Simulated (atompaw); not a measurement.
# P: a PAW (atompaw) potential and its near relatives

One potential is built and tested. Then a few of its settings are changed, to learn what that costs or gains.

Method: atompaw 4.2.0.5, LDA (PW92), scalar-relativistic.

**1. The design**

Typed settings, in words:

- element: phosphorus (P, Z = 15)
- type: PAW
- frozen core: [Ne]
- valence charge: 5
- reference configuration: 3s2 3p2 (charge +1)
- partial waves: 3s (bound): rc 1.75 bohr; 3s channel at 0.7 Ry: rc 1.24 bohr; 3p (bound): rc 1.75 bohr; 3p channel at -0.75 Ry: rc 1.75 bohr; 3d channel at 0.05 Ry: rc 1.75 bohr; 3d channel at 2.25 Ry: rc 1.75 bohr
- local potential: troulliermartins scheme with l = 3 at 0 Ry, radius 1.65 bohr
- core correction: smooth core density matched at 1.30 bohr
- augmentation charge: besselshape compensation charge, radius 1.70 bohr; PAW radius 1.75 bohr; waves and projectors: custom rrkj vanderbiltortho

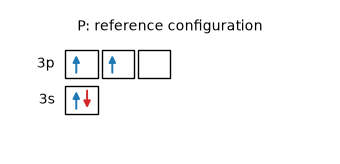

The outer shells as boxes. The arrows follow Hund's rule for the drawing; the calculation itself is spin-unpolarised.

An earlier all-electron run gives the scale for the radii.

All-electron outer shells of the reference configuration (LDA (PW92), scalar-relativistic, ld1.x):

```
shell  level (eV)  outermost node (bohr)  outermost maximum (bohr)
   2p     -135.16                      –                      0.35
   3s      -23.32                   0.65                      1.54
   3p      -14.30                   0.64                      1.74
   3d       -3.92                      –                      2.83
```

**2. The first potential**

The input, P.input:

```
P 15
LDA-PW scalarrelativistic loggrid 1500 logderivrange -4 5 226
3 3 0 0 0 0
3 1 2
0 0 0
c
c
v
c
v
2
1.75 1.70 1.65 1.30
y
0.7
n
y
-0.75
n
y
0.05
y
2.25
n
custom rrkj vanderbiltortho besselshape
3 0 troulliermartins
1.75
1.24
1.75
1.75
1.75
1.75
PWSCFOUT
UPFDX 0.0125d0 UPFXMIN -7.d0 UPFZMESH 15.d0
END
```

Launch:

```bash
$ atompaw < P.input > P.log
```

Output in the file P (summary file):

```text
 Completed calculations for P (AE)

 Exchange-correlation type: LDA, Perdew-Wang correlation

 Radial integration grid is logarithmic 
 r0 =   5.3031253E-04 h =   7.9546880E-03   n =      1500 rmax =   8.0000000E+01

 Scalar relativistic calculation

 AEatom converged in  20 iterations
   nz     =  15.00
   delta  =       6.678497836953E-17

 All Electron Orbital energies:         
  n  l      occupancy      energy
  1  0      2.0000000E+00 -1.5338505E+02
  2  0      2.0000000E+00 -1.3506908E+01
  3  0      2.0000000E+00 -1.7140556E+00
  2  1      6.0000000E+00 -9.9343757E+00
  3  1      2.0000000E+00 -1.0510754E+00

 Total energy
   Total                    :     -680.85569861771978

 ---
 Completed calculations for P (SC)

 Exchange-correlation type: LDA, Perdew-Wang correlation

 Radial integration grid is logarithmic 
 r0 =   5.3031253E-04 h =   7.9546880E-03   n =      1500 rmax =   8.0000000E+01

 Scalar relativistic calculation

 SCatom converged in   2 iterations
   nz     =  15.00
   delta  =       3.074957717114E-17

 Valence Electron Orbital energies:         
  n  l      occupancy      energy
   3  0      2.0000000E+00 -1.7140556E+00
   3  1      2.0000000E+00 -1.0510754E+00

 Total energy
   Total                    :     -680.85569861490740
   Valence                  :      -52.11455104244094

 PAW parameters: 
       lmax =            2
         rc =    1.7567775706067623     
        irc =         1020
   rc_shape =    1.7017424446380727     
    rc_vloc =    1.6616001824449453     
    rc_core =    1.3087263858286604     
   Vloc: Norm-conserving Troullier-Martins with l= 3;e=   0.0000E+00
   Projector type: RRKJ pseudization + Vanderbilt ortho.
   Bessel compensation charge shape zeroed at   1.7017E+00

 Number of basis functions     6
 No.   n  nodes  l      Energy         Cp coeff         Occ
  1    3    2    0   -0.1714056E+01 -0.4068571E+01  0.2000000E+01
  2  999    3    0    0.7000000E+00 -0.5830990E+00  0.0000000E+00
  3    3    1    1   -0.1051075E+01  0.3145047E+04  0.2000000E+01
  4  999    2    1   -0.7500000E+00  0.1354511E+04  0.0000000E+00
  5  999    0    2    0.5000000E-01  0.2894411E+03  0.0000000E+00
  6  999    1    2    0.2250000E+01  0.2123121E+02  0.0000000E+00

 Eigenvalues of overlap operator (in the basis of projectors):
    1        2.16694364E-02
    2        2.77214870E-01
    3        7.50633274E-01
    4        7.06078187E+01
    5        7.66601780E+03
    6        4.63687708E+04

 Orbital leakage outside PAW augmentation regions
   orb  is_core?  %out_of_sphere
   1 0    T           0.00
   2 0    T           0.03
   3 0    F          48.68
   2 1    T           0.06
   3 1    F          63.24

 Summary of PAW energies
   Total valence energy     :    -52.11479160587459
   Smooth energy            :     12.98763233443184
   One center               :    -65.10242394030644
   Smooth kinetic           :      4.34565753718770
   Vloc energy              :     -0.75943444751216
   Smooth exch-corr         :     -3.81027287580502
   One-center xc            :    -39.31248217876043
```

It took 1 s on 1 thread, shared host.

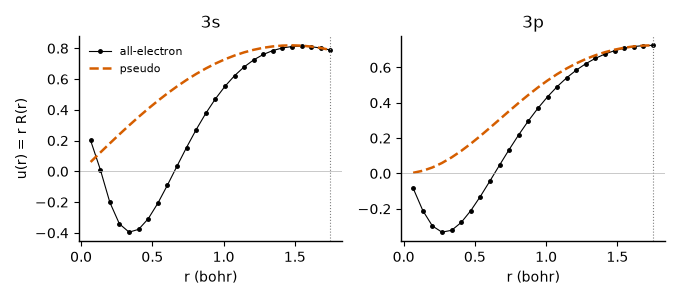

All-electron and pseudo partial waves (3s, 3p), with the matching radii dotted. The curves join 26 sampled radii.

**3. Logarithmic derivatives**

Taken from the files of the generation run. The phase is arctan(r·u′/u) with u = r·R, unwrapped, with energies in Ry. A pole is an energy at which the radial function vanishes at the test radius. The pseudo phase is shifted by a multiple of π to meet the all-electron one at the reference energy. Levels narrower than the energy grid can be missing from the poles. The last column is the largest difference on the grid between −1 and +1 Ry.

| channel | radius (bohr) | reference (Ry) | poles AE | poles PS | window around the reference with phases within 0.05 rad (Ry) | largest difference near zero (rad) |
| --- | --- | --- | --- | --- | --- | --- |
| s | 1.76 | -1.71 | 1.91 | 1.91 | the whole range | 0.000 |
| p | 1.76 | -1.05 | 2.94 | 2.91 | the whole range | 0.000 |
| d | 1.76 | 0.05 | 3.51 | 3.52 | the whole range | 0.000 |

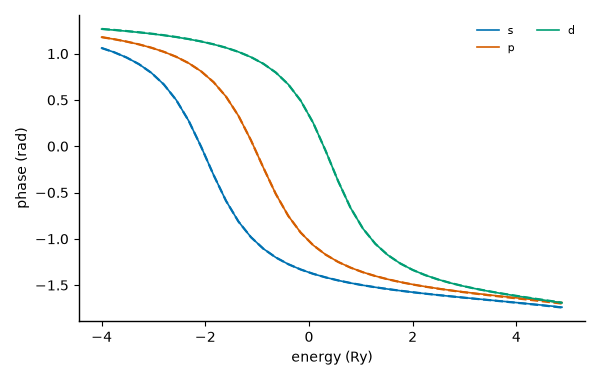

All-electron (solid) and pseudo (dashed) phases against energy.

**4. Plane-wave convergence, by spherical Bessel functions**

A separate test, outside the generator: the pseudo-atom's Hamiltonian at the reference potential is diagonalised in spherical Bessel functions j_l(qr) that vanish at 20 bohr, with q² up to the cutoff.

All-electron valence levels (Ry): 3s -1.7141, 3p -1.0511. The lowest levels of each channel (Ry) by cutoff; the last column sums, over occupied levels, occupation times the distance from the level at 400 Ry. A positive value at high cutoff is not a bound level.

| cutoff (Ry) | s #1 | p #1 | d #1 | f #1 | Σ f·Δε (mRy) |
| --- | --- | --- | --- | --- | --- |
| 8 | -1.7132 | -1.0321 | -0.2582 | -0.0492 | 39.8 |
| 10 | -1.7136 | -1.0423 | -0.2671 | -0.0492 | 18.5 |
| 12 | -1.7139 | -1.0470 | -0.2737 | -0.0492 | 8.7 |
| 15 | -1.7139 | -1.0497 | -0.2783 | -0.0492 | 3.2 |
| 18 | -1.7139 | -1.0504 | -0.2830 | -0.0492 | 1.7 |
| 21 | -1.7140 | -1.0508 | -0.2853 | -0.0492 | 0.9 |
| 25 | -1.7140 | -1.0510 | -0.2870 | -0.0492 | 0.3 |
| 30 | -1.7141 | -1.0511 | -0.2879 | -0.0492 | 0.2 |
| 400 | -1.7141 | -1.0511 | -0.2881 | -0.0492 | 0.0 |

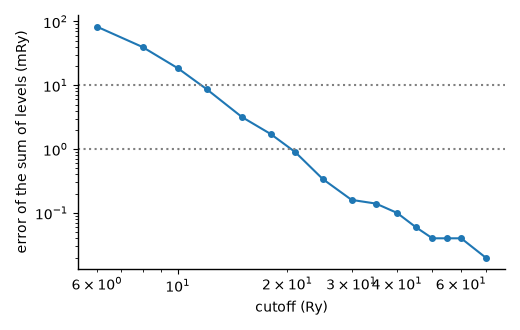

Occupation-weighted error of the valence levels against the cutoff; the dotted lines mark 10 and 1 mRy.

The sum stays within 10 mRy from 12 Ry and within 1 mRy from 21 Ry. The sum leaves out empty levels, which can need more. Ghost test: no level below the all-electron spectrum of its channel (s, p, d, f tested).

**5. Changed: waves 3s channel at 0.7 Ry: rc 1.38 bohr**

P.input, as its differences from that of step 2:

```diff
@@ -26,3 +26,3 @@
 1.75
-1.24
+1.38
 1.75
```

Launch:

```bash
$ atompaw < P.input > P.log
```

What the program wrote to the file P (summary file):

```text
 Completed calculations for P (AE)

 Exchange-correlation type: LDA, Perdew-Wang correlation

 Radial integration grid is logarithmic 
 r0 =   5.3031253E-04 h =   7.9546880E-03   n =      1500 rmax =   8.0000000E+01

 Scalar relativistic calculation

 AEatom converged in  20 iterations
   nz     =  15.00
   delta  =       6.678497836953E-17

[... all-electron levels as in step 2 ...]

 Total energy
   Total                    :     -680.85569861771978

 ---
 Completed calculations for P (SC)

 Exchange-correlation type: LDA, Perdew-Wang correlation

 Radial integration grid is logarithmic 
 r0 =   5.3031253E-04 h =   7.9546880E-03   n =      1500 rmax =   8.0000000E+01

 Scalar relativistic calculation

 SCatom converged in   2 iterations
   nz     =  15.00
   delta  =       3.074957717114E-17

 Valence Electron Orbital energies:         
  n  l      occupancy      energy
   3  0      2.0000000E+00 -1.7140556E+00
   3  1      2.0000000E+00 -1.0510754E+00

 Total energy
   Total                    :     -680.85569861490740
   Valence                  :      -52.11455104244094

 PAW parameters: 
       lmax =            2
         rc =    1.7567775706067623     
        irc =         1020
   rc_shape =    1.7017424446380727     
    rc_vloc =    1.6616001824449453     
    rc_core =    1.3087263858286604     
   Vloc: Norm-conserving Troullier-Martins with l= 3;e=   0.0000E+00
   Projector type: RRKJ pseudization + Vanderbilt ortho.
   Bessel compensation charge shape zeroed at   1.7017E+00

 Number of basis functions     6
 No.   n  nodes  l      Energy         Cp coeff         Occ
  1    3    2    0   -0.1714056E+01 -0.5657994E+02  0.2000000E+01
  2  999    3    0    0.7000000E+00 -0.4964070E+01  0.0000000E+00
  3    3    1    1   -0.1051075E+01  0.3145047E+04  0.2000000E+01
  4  999    2    1   -0.7500000E+00  0.1354511E+04  0.0000000E+00
  5  999    0    2    0.5000000E-01  0.2894411E+03  0.0000000E+00
  6  999    1    2    0.2250000E+01  0.2123121E+02  0.0000000E+00

 Eigenvalues of overlap operator (in the basis of projectors):
    1        6.26880736E-02
    2        2.77214870E-01
    3        7.50633274E-01
    4        7.66601780E+03
    5        4.63687708E+04
    6        1.74165067E+05

 Orbital leakage outside PAW augmentation regions
   orb  is_core?  %out_of_sphere
   1 0    T           0.00
   2 0    T           0.03
   3 0    F          48.68
   2 1    T           0.06
   3 1    F          63.24

 Summary of PAW energies
   Total valence energy     :    -52.11331108237712
   Smooth energy            :     12.98906210205732
   One center               :    -65.10237318443444
   Smooth kinetic           :      4.34565753718770
   Vloc energy              :     -0.75800467988668
   Smooth exch-corr         :     -3.81027287580502
   One-center xc            :    -39.31248217876043
```

Wall time 0.91 s (1 thread, shared host).

With this change the loose cutoff stays at 12 Ry and there is no bound ghost.

**6. Comparison**

Cutoffs, loose and tight: the cutoffs (Ry, on a coarse ladder) from which the occupation-weighted sum of valence levels, in a spherical-Bessel basis at the reference potential, stays within 10 and 1 mRy of its value at 400 Ry; empty and scattering waves don't count. The number of plane waves in a given cell goes as the cutoff to the power 3/2; it is given for the loose cutoff, relative to the first potential. The phase difference is the largest within 1 Ry of zero, over the channels with partial waves.

```tsv
change	outcome	cutoff, loose	cutoff, tight	plane waves, relative	bound ghosts	phase difference near zero (rad)	lowest overlap eigenvalue (Bessel basis)
first potential	generated	12 Ry	21 Ry	1.00	none	0.000	0.071
waves 3s channel at 0.7 Ry: rc 1.38 bohr	generated	12 Ry	21 Ry	1.00	none	0.000	0.426
```

What this shows: 

The first potential by itself. The potential is soft on the atom at that tolerance: the looser tolerance needs 12 Ry. The slowest occupied level is 3p: taken alone it needs 18 Ry to come within 1 mRy, against 8 Ry for 3s. It is free of bound ghosts as far as tested. Near zero energy the phases of the channels with partial waves agree within 0.001 rad.
